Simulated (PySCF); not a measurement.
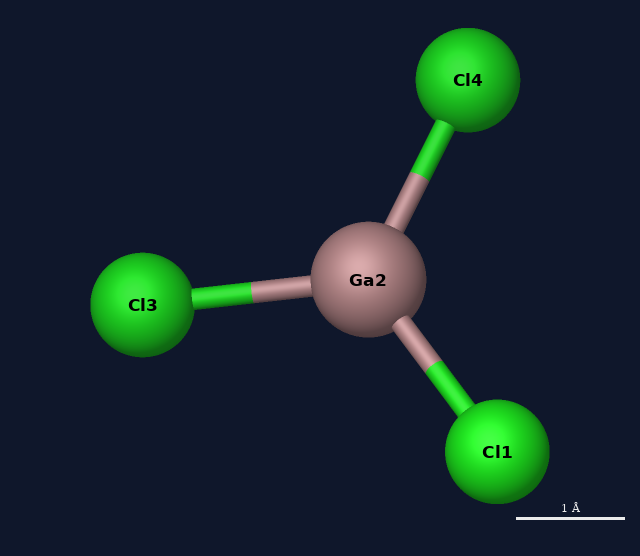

The atoms are numbered. Computed geometry: PBE0-D3(BJ)/def2-SVP optimisation. No frequency run is at hand to confirm it as a minimum.

Question: What is the geometry at Ga2?

Answer: Ga2 has 3 neighbours (Cl1 at 2.12, Cl3 at 2.12, Cl4 at 2.12 Å); the arrangement is trigonal planar.

The PBE0-D3(BJ)/def2-SVP geometry optimisation behind this (4 atoms in its input) took 11 s (wall time) on one thread (processor not recorded).
